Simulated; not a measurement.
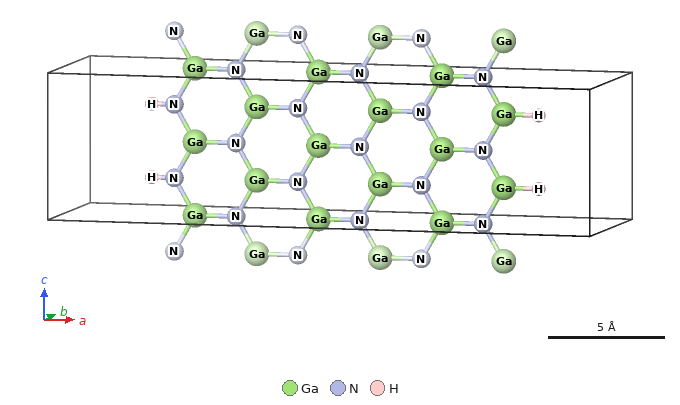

Figure 1. The starting structure (ball-and-stick view of the 2 repeat of the cell, with the vacuum cut short, seen slightly off an axis; neighbours outside the cell are drawn fainter). An atom can appear more than once, as a periodic image.

## Run report: Ga₃HN₃, geometry relaxation (part 1 of 3)

The run: geometry relaxation of Ga₃HN₃ (14 atoms in the cell). Method and program: DFT PBE, scalar-relativistic, plane waves, PAW, spin-polarised.

It belongs to a series of runs on one base structure; here: zigzag ribbon, 6 formula units a period, edges capped with H, edge spins parallel.

Input:
```yaml
crystal:
  lattice:
    - [26.4, 0.0, 0.0]
    - [0.0, 9.3, 0.0]
    - [0.0, 0.0, 3.2121980018]
  atoms:
    - { symbol: Ga, position: [0.2437131881, 0.5, 0.0], spin: 1.0 }
    - { symbol: Ga, position: [0.3490861075, 0.5, 0.5] }
    - { symbol: Ga, position: [0.4544590269, 0.5, 0.0] }
    - { symbol: Ga, position: [0.5598319463, 0.5, 0.5] }
    - { symbol: Ga, position: [0.6652048656, 0.5, 0.0] }
    - { symbol: Ga, position: [0.770577785, 0.5, 0.5], spin: 1.0 }
    - { symbol: "N", position: [0.2085888817, 0.5, 0.5], spin: 1.0 }
    - { symbol: "N", position: [0.313961801, 0.5, 0.0] }
    - { symbol: "N", position: [0.4193347204, 0.5, 0.5] }
    - { symbol: "N", position: [0.5247076398, 0.5, 0.0] }
    - { symbol: "N", position: [0.6300805592, 0.5, 0.5] }
    - { symbol: "N", position: [0.7354534785, 0.5, 0.0], spin: 1.0 }
    - { symbol: H, position: [0.830047482, 0.5, 0.5] }
    - { symbol: H, position: [0.169952518, 0.5, 0.5] }
basis:
  ecutwfc: 420
kpoints:
  mp_grid: { grid: [1, 1, 17] }
hamiltonian:
  xc: pbe
scf:
  occupations: { method: gaussian, width: 0.05 }
  lower_state_search: "off"
output:
  forces: true
  stress: true
  eigenvalues: true
  populations: true
  write_density: true
  write_potential: true
  elf: true
  volumetric_format: npy
magnetization:
  spin_polarized: true
relax:
  adjacent_minimum: "off"
  f_tol: 0.02
  max_steps: 45
  cell: { fix: [a, b, alpha, beta, gamma], stress_tol: 0.03 }
```

Run on 4 threads of Intel Xeon (Granite Rapids), 32 GiB of memory available, shared host.

Command:
```bash
dft run input.yaml --threads 4 --pin off --max-ram 11264MiB --backend cpu --events-out ev --progress --plain --runs-dir out
```

What the program printed:
```
Engine: dft, x86_64-unknown-linux-gnu
Pseudopotentials: kind: paw
Pseudopotential: Ga, paw, valence charge 13, recommended cutoff 420 eV (normal), Ga.paw
Pseudopotential: N, paw, valence charge 5, recommended cutoff 420 eV (normal), N.paw
Pseudopotential: H, paw, valence charge 1, recommended cutoff 420 eV (normal), H.paw
Functional definition: PBE
  parameter kappa = 0.804
  parameter beta = 0.06672455060314922
  exchange = pbe_x(kappa = kappa, mu = beta*pi^2/3)
  correlation = pbe_c(beta = beta)
Crystal: 14 atoms, lattice volume = 788.659 Å³
Basis set: ecut = 420 eV, 15481 PW (Γ), exchange–correlation on 360×128×48 points (8 copies of the dense FFT grid, shifted against one another)
Bands: 71, of which v1, the nominal top of the filled ones, is band 55 counted from 1 (54 counted from 0)
Symmetry: 4 space group operations
Space group: Pmm2 (ITA 25), of the structure as read, at distance tolerance 9.2e-5 Å
Magnetic group: BNS 25.57 (UNI 155), of the structure as read, at distance tolerance 9.2e-5 Å
k-points: 9 of 17
Non-local potential: Ga, projectors of the file, l = 0: 2, l = 1: 2, l = 2: 3, l = 3: 1
Non-local potential: N, projectors of the file, l = 0: 2, l = 1: 2, l = 2: 1
Non-local potential: H, projectors of the file, l = 0: 2, l = 1: 1
PAW form: soft (Blöchl's): semilocal exchange-correlation on the pseudo side does not see the compensation charge
PAW one-centre angular grid: Ga, 590 points (default); XC on 64 Gauss nodes
PAW one-centre angular grid: N, 110 points (default); XC on 64 Gauss nodes
PAW one-centre angular grid: H, 110 points (default); XC on 64 Gauss nodes
Initial density: superposition of atomic densities (neutral atoms: chi_scale 0, normalization atom)
Starting moments: Σ|m| = 4 μB on 4 of 14 sites
Initial wavefunctions: pseudopotential atomic-orbital guess
Functional: x = pbe(κ = 0.804, μ = 0.2195149727645171), c = pbe(β = 0.06672455060314922)
SCF iter   1: F=—  HF=-25051.496515 eV  |F-HF|=—  |Δ(HF+E_count)|=         —  Δρ=5.19e-2 (↑4.12e-2 ↓5.19e-2)  dr2=6.29e1  dr2_m=4.94e0  M=0.000 μB ∫|m|=0.485 μB  β_m=0.30  ethr=3.10e-3  ⟨swp⟩=6.9  Hψ=5649  notcnv=0  defer=7
preconditioner: auto → Resta (q_TF=auto, 1.965 Å⁻¹)  ε∞=1.8  [insulator: Δε(μ)=3.869 eV  Ē_g=15.616 eV  σ=0.050 eV  W_gap=1.00  n_scr=70 (ndim 8)  ℏωp=13.9 eV  f_vac=0.655  D(μ)=0.00/eV (n_scr^D=0)  ε∞_Penn≈1.8  vacuum switching on, ρ_ref=1.8e-2 e/Å³]
spin=Collinear: Resta preconditioning applied to the charge; magnetization (m = ρ↑ − ρ↓) channel mixes plain (no charge-response kernel on spin).
SCF iter   2: F=—  HF=-25035.791614 eV  |F-HF|=—  |Δ(HF+E_count)|=    1.57e1  Δρ=2.42e-2 (↑1.99e-2 ↓2.42e-2)  dr2=5.54e0  dr2_m=2.46e0  M=0.000 μB ∫|m|=0.435 μB  β_m=0.30  ethr=3.10e-3  ⟨swp⟩=3.7  Hψ=2959  notcnv=0  defer=184
SCF iter   3: F=—  HF=-25034.841648 eV  |F-HF|=—  |Δ(HF+E_count)|=   9.50e-1  Δρ=1.54e-2 (↑1.53e-2 ↓1.54e-2)  dr2=1.14e0  dr2_m=1.25e0  M=0.000 μB ∫|m|=0.357 μB  β_m=0.30  ethr=3.10e-3  ⟨swp⟩=2.6  Hψ=1852  notcnv=0  defer=185
SCF iter   4: F=—  HF=-25034.734037 eV  |F-HF|=—  |Δ(HF+E_count)|=   1.08e-1  Δρ=9.54e-3 (↑9.33e-3 ↓9.54e-3)  dr2=8.17e-2  dr2_m=6.29e-1  M=0.000 μB ∫|m|=0.285 μB  β_m=0.30  ethr=1.03e-3  ⟨swp⟩=3.3  Hψ=1680  notcnv=0  defer=179
SCF iter   5: F=—  HF=-25034.787689 eV  |F-HF|=—  |Δ(HF+E_count)|=   5.37e-2  Δρ=6.78e-3 (↑6.78e-3 ↓6.63e-3)  dr2=9.43e-3  dr2_m=3.22e-1  M=0.000 μB ∫|m|=0.230 μB  β_m=0.30  ethr=7.43e-5  ⟨swp⟩=3.1  Hψ=2002  notcnv=0  defer=177
SCF iter   6: F=—  HF=-25034.819882 eV  |F-HF|=—  |Δ(HF+E_count)|=   3.22e-2  Δρ=4.88e-3 (↑4.74e-3 ↓4.88e-3)  dr2=2.25e-3  dr2_m=1.66e-1  M=0.000 μB ∫|m|=0.183 μB  β_m=0.30  ethr=8.57e-6  ⟨swp⟩=2.1  Hψ=1850  notcnv=0  defer=176
Mixer restart at iter 6: flushing history
spin-set hold released at iteration 6 (site moments contracting): the magnetisation degrees of freedom join the quasi-Newton model from the next iteration; the mixer history was flushed
SCF iter   7: F=—  HF=-25034.837661 eV  |F-HF|=—  |Δ(HF+E_count)|=   1.78e-2  Δρ=3.50e-3 (↑3.44e-3 ↓3.50e-3)  dr2=8.99e-4  dr2_m=8.67e-2  M=0.000 μB ∫|m|=0.147 μB  β_m=0.65  ethr=2.04e-6  ⟨swp⟩=2.1  Hψ=1862  notcnv=0  defer=176
SCF iter   8: F=—  HF=-25034.860390 eV  |F-HF|=—  |Δ(HF+E_count)|=   2.27e-2  Δρ=4.50e-4 (↑2.13e-4 ↓4.50e-4)  dr2=1.60e-3  dr2_m=5.82e-4  M=0.000 μB ∫|m|=0.033 μB  β_m=0.63  ethr=8.18e-7  ⟨swp⟩=3.0  Hψ=2441  notcnv=0  defer=176
SCF iter   9: F=—  HF=-25034.860367 eV  |F-HF|=—  |Δ(HF+E_count)|=   2.29e-5  Δρ=2.62e-4 (↑2.62e-4 ↓1.41e-4)  dr2=2.59e-4  dr2_m=2.66e-4  M=0.000 μB ∫|m|=0.023 μB  β_m=0.73  ethr=8.18e-7  ⟨swp⟩=2.1  Hψ=2148  notcnv=0  defer=176
SCF iter  10: F=—  HF=-25034.860526 eV  |F-HF|=—  |Δ(HF+E_count)|=   1.59e-4  Δρ=1.13e-4 (↑8.81e-5 ↓1.13e-4)  dr2=6.96e-5  dr2_m=5.96e-5  M=0.000 μB ∫|m|=0.011 μB  β_m=0.84  ethr=2.35e-7  ⟨swp⟩=2.3  Hψ=2075  notcnv=0  defer=176
SCF iter  11: F=—  HF=-25034.860870 eV  |F-HF|=—  |Δ(HF+E_count)|=   3.45e-4  Δρ=8.55e-5 (↑8.55e-5 ↓6.73e-5)  dr2=1.83e-4  dr2_m=6.60e-6  M=0.000 μB ∫|m|=0.004 μB  β_m=0.84  ethr=6.32e-8  ⟨swp⟩=2.7  Hψ=2303  notcnv=0  defer=176
SCF iter  12: F=—  HF=-25034.860836 eV  |F-HF|=—  |Δ(HF+E_count)|=   3.46e-5  Δρ=1.66e-5 (↑1.66e-5 ↓1.64e-5)  dr2=6.52e-6  dr2_m=3.15e-7  M=0.000 μB ∫|m|=0.001 μB  β_m=0.63  ethr=6.32e-8  ⟨swp⟩=2.1  Hψ=2086  notcnv=0  defer=176
iter 13 did not close the SCF: its close was put off for a magnetic moment that had not settled (scf_convergence_deferred on its scf_iter line)
SCF iter  13: F=-25034.860833 eV  HF=-25034.860833 eV  |F-HF|=7.90e-8  |Δ(HF+E_count)|=   2.34e-6  Δρ=2.73e-6 (↑2.73e-6 ↓2.11e-6)  dr2=9.57e-8  dr2_m=1.53e-8  M=0.000 μB ∫|m|=0.000 μB  β_m=0.66  ethr=9.09e-11  ⟨swp⟩=20.1  Hψ=12273  notcnv=0
iter 14 did not close the SCF: its close was put off for a magnetic moment that had not settled (scf_convergence_deferred on its scf_iter line)
SCF iter  14: F=-25034.860833 eV  HF=-25034.860833 eV  |F-HF|=1.78e-8  |Δ(HF+E_count)|=   5.51e-9  Δρ=9.83e-7 (↑9.83e-7 ↓9.13e-7)  dr2=2.27e-8  dr2_m=2.18e-9  M=0.000 μB ∫|m|=0.000 μB  β_m=0.62  ethr=8.70e-11  ⟨swp⟩=7.1  Hψ=8209  notcnv=0
iter 15 did not close the SCF: its close was put off for a magnetic moment that had not settled (scf_convergence_deferred on its scf_iter line)
SCF iter  15: F=-25034.860833 eV  HF=-25034.860833 eV  |F-HF|=6.29e-10  |Δ(HF+E_count)|=  9.39e-10  Δρ=3.28e-7 (↑3.21e-7 ↓3.28e-7)  dr2=1.55e-9  dr2_m=3.87e-10  M=0.000 μB ∫|m|=0.000 μB  β_m=0.61  ethr=2.06e-11  ⟨swp⟩=7.0  Hψ=7693  notcnv=0
SCF iter  16: F=-25034.860833 eV  HF=-25034.860833 eV  |F-HF|=2.98e-10  |Δ(HF+E_count)|=  4.37e-10  Δρ=1.72e-7 (↑1.35e-7 ↓1.72e-7)  dr2=4.57e-10  dr2_m=8.18e-11  M=0.000 μB ∫|m|=0.000 μB  ethr=1.41e-12  ⟨swp⟩=6.0  Hψ=7051  notcnv=0
WARN: the starting moments were not kept: the SCF closed with an absolute magnetisation of 1.2e-5 μB, where they sum to 4 μB in size (4 sites). That is at most 0.1 of that sum. Measured as dr2_m measures the in/out step, that magnetisation stands 1.8e-11 eV from none, at or under the dr2_threshold of 1.0e-7 eV: it is no larger than a step whose dr2_m would equal this threshold. The system may hold no moment; this SCF shows only that its start led to no more than that. To try another start: raise the starting moments (crystal.atoms[].spin, magnetization.per_species, magnetization.initial_magnetization, or on a non-collinear deck that types none of these the spinor_matrix: blocks that start its atoms; where the total moment is fixed, keep their sum and leave initial_magnetization as it is; typed ones take the place of any that the run laid by itself, positive ones on a crystal's lanthanoids without a Hubbard term where scf.initial_density.shell_occupations: [] is typed) or, if the notice of its spin-set hold's release reads "site moments contracting" or "site moments show no strong build", lengthen the hold (scf.mixing.spin_hold: { on: { confirm: 4 } }). Each may lead to a state that holds a moment. A second SCF, from the converged charge density, with the starting moments and any scf.initial_density.shell_occupations laid on it anew, would have followed, and was not run: the deck does not ask for one (magnetization.retry_lost_moments is false, the default). To let it run, set magnetization.retry_lost_moments: true and run the deck again, where that key's refused combinations let it; where memory then withholds it, that run's warning says so.
SCF 1 converged in 16 iterations: F = -25034.860833 eV  dr2 = 4.57e-10
  greatest PAW one-centre occupation: 0.996 electrons in one spin orbital (limit 2), on the Ga atom at site 0 (counted from 0), in its partial waves of l = 2
relax step   1: F+E_penalty+E_count = -25034.86083346 eV  Δ(F+E_penalty+E_count) = +0.000e0 eV  max|allowed force component| = 6.920e-1 eV/Å  Δτ_max = 0.0000 Å  P = -0.108 GPa  Ω = 788.659 Å³  fix = [a, b, alpha, beta, gamma]  reactions: a -0.206, b +0.003 GPa  (16 SCF iters, dr2 threshold 1.00e-7 eV, accepted)
Crystal: 14 atoms, lattice volume = 789.231 Å³
Basis set: ecut = 420 eV, 15489 PW (Γ), exchange–correlation on 360×128×48 points (8 copies of the dense FFT grid, shifted against one another)
Initial density: handed on by an earlier stage of this run
Starting moments: Σ|m| = 4 μB on 4 of 14 sites; this step starts from the density that it was given
Initial wavefunctions: those handed on with the density
iter 1 solved again at ethr=1.61e-5 eV; its pass at ethr=3.10e-3 eV (dr2=1.77e-2 eV) is discarded
SCF iter   1: F=—  HF=-25034.884284 eV  |F-HF|=—  |Δ(HF+E_count)|=         —  Δρ=9.31e-4 (↑8.48e-4 ↓9.31e-4)  dr2=1.51e-2  dr2_m=1.44e-3  M=0.000 μB ∫|m|=0.011 μB  β_m=0.30  ethr=1.61e-5  ⟨swp⟩=2.0  Hψ=4768  notcnv=0
preconditioner: auto → Resta (q_TF=auto, 1.965 Å⁻¹)  ε∞=1.9  [insulator: Δε(μ)=2.299 eV  Ē_g=14.994 eV  σ=0.050 eV  W_gap=1.00  n_scr=70 (ndim 8)  ℏωp=13.9 eV  f_vac=0.704  D(μ)=0.00/eV (n_scr^D=0)  ε∞_Penn≈1.9  vacuum switching on, ρ_ref=1.6e-2 e/Å³]
spin=Collinear: Resta preconditioning applied to the charge; magnetization (m = ρ↑ − ρ↓) channel mixes plain (no charge-response kernel on spin).
SCF iter   2: F=—  HF=-25034.881695 eV  |F-HF|=—  |Δ(HF+E_count)|=   2.59e-3  Δρ=5.83e-4 (↑5.57e-4 ↓5.83e-4)  dr2=4.20e-3  dr2_m=7.93e-4  M=0.000 μB ∫|m|=0.008 μB  β_m=0.47  ethr=1.37e-5  ⟨swp⟩=2.0  Hψ=1634  notcnv=0
SCF iter   3: F=—  HF=-25034.881490 eV  |F-HF|=—  |Δ(HF+E_count)|=   2.06e-4  Δρ=1.94e-4 (↑1.94e-4 ↓1.71e-4)  dr2=2.94e-4  dr2_m=1.17e-4  M=0.000 μB ∫|m|=0.003 μB  β_m=0.51  ethr=3.82e-6  ⟨swp⟩=2.3  Hψ=2021  notcnv=0
SCF iter   4: F=—  HF=-25034.881654 eV  |F-HF|=—  |Δ(HF+E_count)|=   1.64e-4  Δρ=7.63e-5 (↑7.63e-5 ↓6.49e-5)  dr2=5.28e-5  dr2_m=2.04e-5  M=0.000 μB ∫|m|=0.001 μB  β_m=0.54  ethr=2.67e-7  ⟨swp⟩=2.1  Hψ=2251  notcnv=0
SCF iter   5: F=—  HF=-25034.881672 eV  |F-HF|=—  |Δ(HF+E_count)|=   1.83e-5  Δρ=2.16e-5 (↑2.16e-5 ↓1.92e-5)  dr2=9.32e-6  dr2_m=1.22e-6  M=0.000 μB ∫|m|=0.000 μB  β_m=0.51  ethr=4.80e-8  ⟨swp⟩=2.0  Hψ=2250  notcnv=0
iter 6 did not close the SCF: its close was put off for a magnetic moment that had not settled (scf_convergence_deferred on its scf_iter line)
SCF iter   6: F=-25034.881671 eV  HF=-25034.881671 eV  |F-HF|=1.00e-7  |Δ(HF+E_count)|=   6.68e-7  Δρ=8.17e-6 (↑8.10e-6 ↓8.17e-6)  dr2=7.07e-7  dr2_m=2.25e-7  M=0.000 μB ∫|m|=0.000 μB  β_m=0.54  ethr=1.27e-9  ⟨swp⟩=12.8  Hψ=10474  notcnv=0
iter 7 did not close the SCF: its close was put off for a magnetic moment that had not settled (scf_convergence_deferred on its scf_iter line)
SCF iter   7: F=-25034.881672 eV  HF=-25034.881672 eV  |F-HF|=2.15e-8  |Δ(HF+E_count)|=   1.89e-7  Δρ=3.14e-6 (↑3.14e-6 ↓2.92e-6)  dr2=7.46e-8  dr2_m=3.51e-8  M=0.000 μB ∫|m|=0.000 μB  β_m=0.58  ethr=6.43e-10  ⟨swp⟩=7.8  Hψ=9079  notcnv=0
iter 8 did not close the SCF: its close was put off for a magnetic moment that had not settled (scf_convergence_deferred on its scf_iter line)
SCF iter   8: F=-25034.881672 eV  HF=-25034.881672 eV  |F-HF|=6.54e-9  |Δ(HF+E_count)|=   5.91e-8  Δρ=1.03e-6 (↑1.03e-6 ↓9.78e-7)  dr2=1.54e-8  dr2_m=3.19e-9  M=0.000 μB ∫|m|=0.000 μB  β_m=0.56  ethr=6.78e-11  ⟨swp⟩=7.8  Hψ=8289  notcnv=0
SCF iter   9: F=-25034.881672 eV  HF=-25034.881672 eV  |F-HF|=5.68e-10  |Δ(HF+E_count)|=   3.03e-9  Δρ=3.25e-7 (↑3.25e-7 ↓3.21e-7)  dr2=1.60e-9  dr2_m=3.53e-10  M=0.000 μB ∫|m|=0.000 μB  ethr=1.40e-11  ⟨swp⟩=5.9  Hψ=7418  notcnv=0
the starting moments were not kept: the SCF closed with an absolute magnetisation of 1.4e-5 μB, where they sum to 4 μB in size (4 sites). That is at most 0.1 of that sum. Measured as dr2_m measures the in/out step, that magnetisation stands 3.3e-11 eV from none, at or under the dr2_threshold of 1.4e-6 eV: it is no larger than a step whose dr2_m would equal this threshold.
SCF 2 converged in 9 iterations: F = -25034.881672 eV  dr2 = 1.60e-9
```

Time and hardware: the PBE cell relaxation behind this (14 atoms in its input) took 97 s on 4 threads of Intel Xeon 6975P-C (Granite Rapids). The machine was shared with other jobs. The program was a development build.
